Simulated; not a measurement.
# Electron bands of As₂Te₃

A single layer of As₂Te₃ with a hexagonal cell, 6.9 Å from its lowest to its highest nuclei; a = 4.068 Å in the plane. These bands were taken from a PBE calculation with spin–orbit coupling by the program (a plane-wave cutoff of 420 eV and 6 × 6 × 1 k-points). Dots are the computed points. Zero is the top of the valence band.

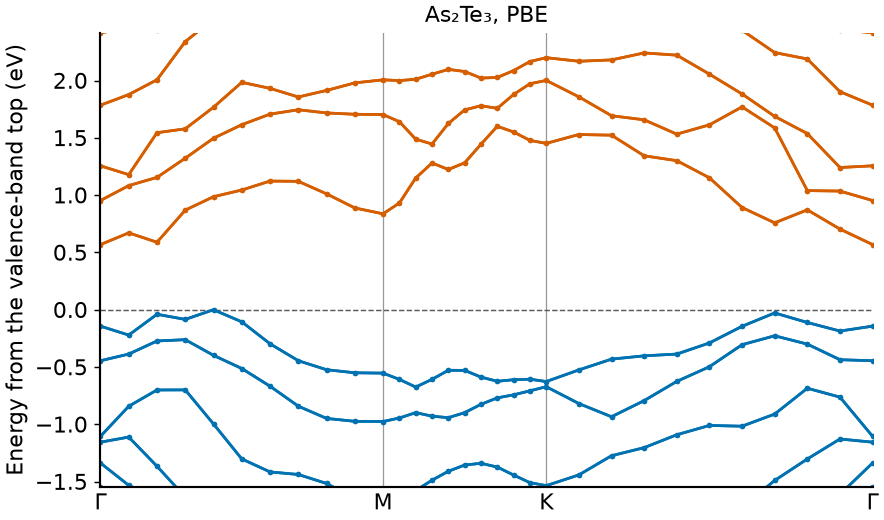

**Where on the path does the valence band peak?** Between Γ and M (about 40 % of the way from Γ).

**Where does the lowest empty state lie?** At Γ.

**Is the gap on this path direct, and how large is it?** Indirect, 0.57 eV; the smallest vertical gap is 0.63 eV.

PBE as a rule gives too small a gap, so the measured one is probably larger.

Cost of the run (SCF and bands, PBE, spin-orbit, Te3As2, 5 atoms, k-mesh 6×6×1, cutoff 420 eV): 91 s of wall time on 4 threads of Arm Neoverse V2, shared host.
